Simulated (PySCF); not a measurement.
# C₂H₆B₂F₂: core binding energies at several levels of theory, part 3 of 4

PySCF 2.14.0. Atoms count from 0.

**8. Core-electron binding energies: SCAN, X2C**

Job settings and geometry (Å):

```
{"job": {"kind": "xps", "basis": "pcX-1"}, "charge": 0, "multiplicity": 1}
C      1.597332    -0.180203     0.623661
B      0.614094    -0.109662    -0.585019
C     -0.736425     0.686589    -0.520017
B     -1.786803    -0.304222     0.061317
F     -1.932088    -0.477721     1.365171
F     -2.556293    -1.051202    -0.709859
H      2.349555     0.610689     0.425298
H      2.165830    -1.120463     0.681617
H      1.144829     0.050107     1.600033
H      0.894782    -0.680504    -1.618993
H     -0.656248     1.525650     0.190022
H     -1.067383     1.017580    -1.514664
```

With the program's defaults for keys left out, this is: delta-SCF UKS SCAN, pcX-1 on the ionised atom, pcseg-1 elsewhere, spin-free X2C.

Standard output:

```text
ground state, core basis on atom 0 (C), 124 functions
  cycle   1  E = -329.26529934  |g| = 7.36e-01
  cycle   2  E = -329.16245694  |g| = 1.06e+00
  cycle   3  E = -329.37416202  |g| = 1.18e-01
  cycle   4  E = -329.37685789  |g| = 2.59e-02
  cycle   5  E = -329.37700837  |g| = 5.18e-03
  cycle   6  E = -329.37701418  |g| = 2.35e-03
  cycle   7  E = -329.37701721  |g| = 9.23e-04
  cycle   8  E = -329.37701577  |g| = 2.81e-04
  E(ground) = -329.37283824 Eh
hole in C 1s of atom 0
  cycle   1  E = -318.15475783  |g| = 1.50e+00
  cycle   2  E = -317.73140016  |g| = 1.62e+00
  cycle   3  E = -318.67104351  |g| = 2.97e-01
  cycle   4  E = -318.70181213  |g| = 8.51e-02
  cycle   5  E = -318.70503792  |g| = 3.81e-02
  cycle   6  E = -318.70569435  |g| = 1.23e-02
  cycle   7  E = -318.70574119  |g| = 3.92e-03
  cycle   8  E = -318.70574933  |g| = 1.28e-03
  cycle   9  E = -318.70575023  |g| = 9.75e-04
  cycle  10  E = -318.70575053  |g| = 3.09e-04
  E(ion) = -318.70064059 Eh   <S^2> = 0.7656   hole on atom = 1.000   binding energy = 290.405 eV
ground state, core basis on atom 1 (B), 124 functions
  cycle   1  E = -329.37452519  |g| = 3.45e-02
  cycle   2  E = -329.37435214  |g| = 3.87e-02
  cycle   3  E = -329.37475715  |g| = 4.27e-03
  cycle   4  E = -329.37476377  |g| = 1.44e-03
  cycle   5  E = -329.37476361  |g| = 4.06e-04
  E(ground) = -329.37189037 Eh
hole in B 1s of atom 1
  cycle   1  E = -321.75774836  |g| = 1.16e+00
  cycle   2  E = -319.25336650  |g| = 2.11e+00
  cycle   3  E = -321.92882356  |g| = 7.80e-01
  cycle   4  E = -322.12660015  |g| = 2.39e-01
  cycle   5  E = -322.15261510  |g| = 1.44e-01
  cycle   6  E = -322.16194586  |g| = 4.00e-02
  cycle   7  E = -322.16271614  |g| = 1.61e-02
  cycle   8  E = -322.16286880  |g| = 5.82e-03
  cycle   9  E = -322.16289393  |g| = 2.73e-03
  cycle  10  E = -322.16290176  |g| = 1.26e-03
  cycle  11  E = -322.16290312  |g| = 1.04e-03
  cycle  12  E = -322.16290382  |g| = 3.88e-04
  E(ion) = -322.16144960 Eh   <S^2> = 0.7841   hole on atom = 1.000   binding energy = 196.206 eV
ground state, core basis on atom 2 (C), 124 functions
  cycle   1  E = -329.37659680  |g| = 2.92e-02
  cycle   2  E = -329.37648530  |g| = 3.30e-02
  cycle   3  E = -329.37674758  |g| = 4.44e-03
  cycle   4  E = -329.37675106  |g| = 3.30e-03
  cycle   5  E = -329.37675299  |g| = 3.31e-04
  E(ground) = -329.37291999 Eh
hole in C 1s of atom 2
  cycle   1  E = -318.15078397  |g| = 1.51e+00
  cycle   2  E = -317.63809808  |g| = 1.70e+00
  cycle   3  E = -318.65417900  |g| = 3.74e-01
  cycle   4  E = -318.68878111  |g| = 2.32e-01
  cycle   5  E = -318.70556952  |g| = 3.85e-02
  cycle   6  E = -318.70602018  |g| = 1.27e-02
  cycle   7  E = -318.70610182  |g| = 3.35e-03
  cycle   8  E = -318.70610890  |g| = 1.72e-03
  cycle   9  E = -318.70611028  |g| = 1.16e-03
  cycle  10  E = -318.70611037  |g| = 3.71e-04
  E(ion) = -318.70164570 Eh   <S^2> = 0.7653   hole on atom = 1.000   binding energy = 290.380 eV
ground state, core basis on atom 3 (B), 124 functions
  cycle   1  E = -329.37527870  |g| = 3.50e-02
  cycle   2  E = -329.37509931  |g| = 3.94e-02
  cycle   3  E = -329.37549844  |g| = 7.25e-03
  cycle   4  E = -329.37550620  |g| = 4.22e-03
  cycle   5  E = -329.37550881  |g| = 2.90e-04
  E(ground) = -329.37337581 Eh
hole in B 1s of atom 3
  cycle   1  E = -321.66459098  |g| = 1.16e+00
  cycle   2  E = -319.89653497  |g| = 1.87e+00
  cycle   3  E = -321.87227278  |g| = 5.01e-01
  cycle   4  E = -322.02317438  |g| = 1.78e-01
  cycle   5  E = -322.03549484  |g| = 9.96e-02
  cycle   6  E = -322.03860849  |g| = 5.55e-02
  cycle   7  E = -322.03990132  |g| = 1.03e-02
  cycle   8  E = -322.03995179  |g| = 6.90e-03
  cycle   9  E = -322.03997376  |g| = 3.60e-03
  cycle  10  E = -322.03997980  |g| = 1.87e-03
  cycle  11  E = -322.03998306  |g| = 1.01e-03
  cycle  12  E = -322.03998363  |g| = 2.75e-04
  E(ion) = -322.04100838 Eh   <S^2> = 0.7862   hole on atom = 1.000   binding energy = 199.524 eV
ground state, core basis on atom 4 (F), 124 functions
  cycle   1  E = -329.37394547  |g| = 3.84e-02
  cycle   2  E = -329.37390585  |g| = 2.78e-02
  cycle   3  E = -329.37397827  |g| = 1.64e-02
  cycle   4  E = -329.37401070  |g| = 3.44e-03
  cycle   5  E = -329.37401402  |g| = 4.75e-04
  E(ground) = -329.37282831 Eh
hole in F 1s of atom 4
  cycle   1  E = -303.01090828  |g| = 2.57e+00
  cycle   2  E = -302.97206382  |g| = 2.07e+00
  cycle   3  E = -303.81423057  |g| = 4.16e-01
  cycle   4  E = -303.82688100  |g| = 3.67e-01
  cycle   5  E = -303.87290855  |g| = 4.92e-02
  cycle   6  E = -303.87361040  |g| = 2.45e-02
  cycle   7  E = -303.87394071  |g| = 2.61e-03
  cycle   8  E = -303.87394337  |g| = 1.21e-03
  cycle   9  E = -303.87394386  |g| = 3.09e-04
  E(ion) = -303.87981284 Eh   <S^2> = 0.7559   hole on atom = 1.000   binding energy = 693.700 eV
```

It took 24 s on 1 thread of Arm Neoverse V2, shared host; peak memory 0.55 GiB.

Binding energies by hole, beside the orbital energy of the ground state; the difference holds orbital relaxation and, for a density functional, its self-interaction error:

```
     hole  stands for                environment  ΔSCF (eV)  −ε (eV)   ⟨S²⟩
C1s on C0          C0  methyl carbon bonded to B     290.41    273.0  0.766
B1s on B1          B1     boron bonded to 2 C, H     196.21    180.3  0.784
C1s on C2          C2      sp3 CH2 bonded to 2 B     290.38    273.1  0.765
B1s on B3          B3     boron bonded to C, 2 F     199.52    182.9  0.786
F1s on F4      F4, F5       fluorine bonded to B     693.70    666.8  0.756
```

Each hole run stands for the others of its class of like atoms.

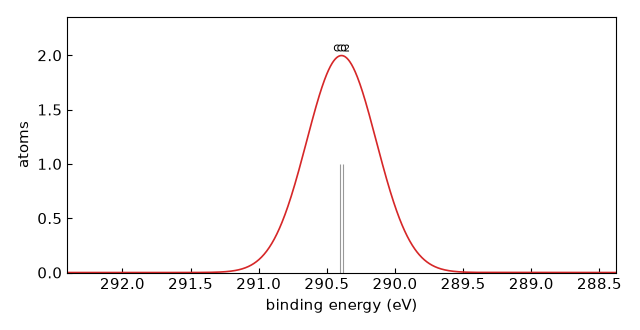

The C1s photoelectron lines, weighted by the number of atoms. Lines are broadened to a width of 0.60 eV (Gaussian).

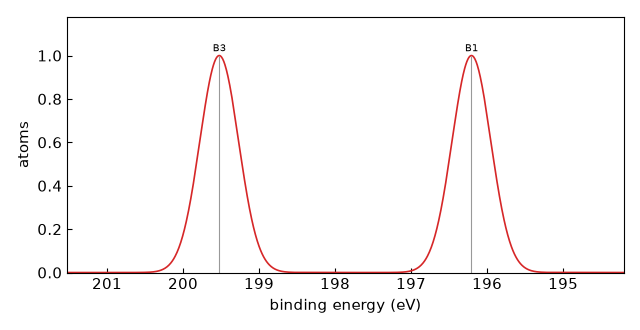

The B1s photoelectron lines, weighted by the number of atoms. Lines are broadened to a width of 0.60 eV (Gaussian).

**9. X-ray photoelectron lines: SCAN, X2C**

Same as in step 8 but for these lines:

```diff
@@ -1,2 +1,2 @@
-{"job": {"kind": "xps", "basis": "pcX-1"}, "charge": 0, "multiplicity": 1}
+{"job": {"kind": "xps", "basis": "def2-TZVP"}, "charge": 0, "multiplicity": 1}
 C      1.597332    -0.180203     0.623661
```

Level: delta-SCF UKS SCAN, def2-TZVP on the ionised atom, pcseg-1 elsewhere, spin-free X2C.

Standard output:

```text
ground state, core basis on atom 0 (C), 131 functions
  cycle   1  E = -329.28020753  |g| = 7.42e-01
  cycle   2  E = -329.17455450  |g| = 1.07e+00
  cycle   3  E = -329.39138422  |g| = 1.18e-01
  cycle   4  E = -329.39406324  |g| = 2.56e-02
  cycle   5  E = -329.39421060  |g| = 5.85e-03
  cycle   6  E = -329.39421860  |g| = 2.50e-03
  cycle   7  E = -329.39421964  |g| = 9.07e-04
  cycle   8  E = -329.39421892  |g| = 3.02e-04
  E(ground) = -329.39043441 Eh
hole in C 1s of atom 0
  cycle   1  E = -318.17047818  |g| = 1.46e+00
  cycle   2  E = -317.77873369  |g| = 1.48e+00
  cycle   3  E = -318.66016590  |g| = 3.32e-01
  cycle   4  E = -318.70427115  |g| = 8.93e-02
  cycle   5  E = -318.70830550  |g| = 2.75e-02
  cycle   6  E = -318.70861724  |g| = 1.27e-02
  cycle   7  E = -318.70867001  |g| = 3.64e-03
  cycle   8  E = -318.70867729  |g| = 1.38e-03
  cycle   9  E = -318.70867744  |g| = 9.56e-04
  cycle  10  E = -318.70867915  |g| = 3.29e-04
  E(ion) = -318.70365628 Eh   <S^2> = 0.7645   hole on atom = 1.000   binding energy = 290.802 eV
ground state, core basis on atom 1 (B), 131 functions
  cycle   1  E = -329.38888057  |g| = 2.95e-02
  cycle   2  E = -329.38876291  |g| = 3.24e-02
  cycle   3  E = -329.38907292  |g| = 3.78e-03
  cycle   4  E = -329.38907665  |g| = 1.26e-03
  cycle   5  E = -329.38907752  |g| = 2.65e-04
  E(ground) = -329.38628506 Eh
hole in B 1s of atom 1
  cycle   1  E = -321.76951888  |g| = 1.14e+00
  cycle   2  E = -319.30330697  |g| = 1.99e+00
  cycle   3  E = -321.89946790  |g| = 8.18e-01
  cycle   4  E = -322.11669453  |g| = 2.59e-01
  cycle   5  E = -322.15343268  |g| = 1.49e-01
  cycle   6  E = -322.16236258  |g| = 3.97e-02
  cycle   7  E = -322.16312571  |g| = 1.69e-02
  cycle   8  E = -322.16330358  |g| = 4.73e-03
  cycle   9  E = -322.16332474  |g| = 2.55e-03
  cycle  10  E = -322.16333487  |g| = 1.14e-03
  cycle  11  E = -322.16333604  |g| = 7.23e-04
  cycle  12  E = -322.16333639  |g| = 4.08e-04
  E(ion) = -322.16247782 Eh   <S^2> = 0.7790   hole on atom = 1.000   binding energy = 196.570 eV
ground state, core basis on atom 2 (C), 131 functions
  cycle   1  E = -329.39465771  |g| = 1.67e-02
  cycle   2  E = -329.39461251  |g| = 2.00e-02
  cycle   3  E = -329.39472664  |g| = 1.94e-03
  cycle   4  E = -329.39472833  |g| = 1.65e-03
  cycle   5  E = -329.39473006  |g| = 1.35e-04
  E(ground) = -329.39131590 Eh
hole in C 1s of atom 2
  cycle   1  E = -318.16743232  |g| = 1.47e+00
  cycle   2  E = -317.68254255  |g| = 1.57e+00
  cycle   3  E = -318.64186360  |g| = 4.12e-01
  cycle   4  E = -318.69235970  |g| = 2.34e-01
  cycle   5  E = -318.70964774  |g| = 3.18e-02
  cycle   6  E = -318.70997019  |g| = 1.33e-02
  cycle   7  E = -318.71006201  |g| = 3.28e-03
  cycle   8  E = -318.71006913  |g| = 1.86e-03
  cycle   9  E = -318.71007100  |g| = 1.25e-03
  cycle  10  E = -318.71007186  |g| = 3.49e-04
  E(ion) = -318.70581029 Eh   <S^2> = 0.7646   hole on atom = 1.000   binding energy = 290.767 eV
ground state, core basis on atom 3 (B), 131 functions
  cycle   1  E = -329.39877196  |g| = 4.17e-02
  cycle   2  E = -329.39845224  |g| = 5.90e-02
  cycle   3  E = -329.39907818  |g| = 8.37e-03
  cycle   4  E = -329.39908984  |g| = 2.37e-03
  cycle   5  E = -329.39909038  |g| = 5.35e-04
  cycle   6  E = -329.39909099  |g| = 1.68e-04
  E(ground) = -329.39697900 Eh
hole in B 1s of atom 3
  cycle   1  E = -321.68834633  |g| = 1.14e+00
  cycle   2  E = -319.95735535  |g| = 1.75e+00
  cycle   3  E = -321.85588949  |g| = 5.46e-01
  cycle   4  E = -322.03879693  |g| = 1.66e-01
  cycle   5  E = -322.05069416  |g| = 8.89e-02
  cycle   6  E = -322.05319590  |g| = 5.67e-02
  cycle   7  E = -322.05453080  |g| = 1.07e-02
  cycle   8  E = -322.05458688  |g| = 5.54e-03
  cycle   9  E = -322.05460407  |g| = 2.91e-03
  cycle  10  E = -322.05460902  |g| = 1.81e-03
  cycle  11  E = -322.05461168  |g| = 8.84e-04
  cycle  12  E = -322.05461277  |g| = 2.97e-04
  E(ion) = -322.05641369 Eh   <S^2> = 0.7769   hole on atom = 1.000   binding energy = 199.747 eV
ground state, core basis on atom 4 (F), 131 functions
  cycle   1  E = -329.43401261  |g| = 7.24e-02
  cycle   2  E = -329.43260701  |g| = 1.19e-01
  cycle   3  E = -329.43456483  |g| = 1.10e-02
  cycle   4  E = -329.43458372  |g| = 2.99e-03
  cycle   5  E = -329.43458440  |g| = 7.39e-04
  cycle   6  E = -329.43458449  |g| = 1.77e-04
  E(ground) = -329.43284110 Eh
hole in F 1s of atom 4
  cycle   1  E = -303.06449801  |g| = 2.46e+00
  cycle   2  E = -303.06055504  |g| = 1.83e+00
  cycle   3  E = -303.84386900  |g| = 4.51e-01
  cycle   4  E = -303.87364262  |g| = 3.50e-01
  cycle   5  E = -303.91488610  |g| = 5.21e-02
  cycle   6  E = -303.91563307  |g| = 2.63e-02
  cycle   7  E = -303.91600584  |g| = 2.58e-03
  cycle   8  E = -303.91600914  |g| = 1.28e-03
  cycle   9  E = -303.91600976  |g| = 3.28e-04
  E(ion) = -303.92190084 Eh   <S^2> = 0.7557   hole on atom = 1.000   binding energy = 694.188 eV
```

Wall time 28 s (1 thread of Arm Neoverse V2, shared host); peak memory 0.55 GiB.

The holes in one table. −ε is the ground-state orbital energy:

```
     hole  stands for                environment  ΔSCF (eV)  −ε (eV)   ⟨S²⟩
C1s on C0          C0  methyl carbon bonded to B     290.80    273.0  0.765
B1s on B1          B1     boron bonded to 2 C, H     196.57    180.4  0.779
C1s on C2          C2      sp3 CH2 bonded to 2 B     290.77    273.1  0.765
B1s on B3          B3     boron bonded to C, 2 F     199.75    182.9  0.777
F1s on F4      F4, F5       fluorine bonded to B     694.19    667.2  0.756
```

Each hole run stands for the others of its class of like atoms.

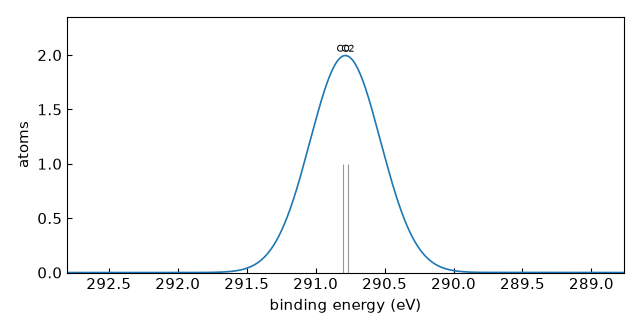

The C1s photoelectron lines, weighted by the number of atoms. Lines are broadened to a width of 0.60 eV (Gaussian).

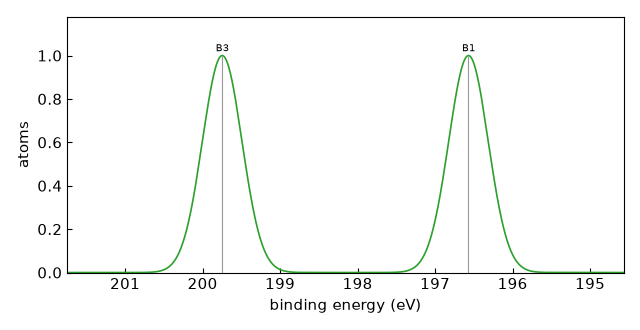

The B1s photoelectron lines, weighted by the number of atoms. Lines are broadened to a width of 0.60 eV (Gaussian).

(Continued in part 4 of 4.)
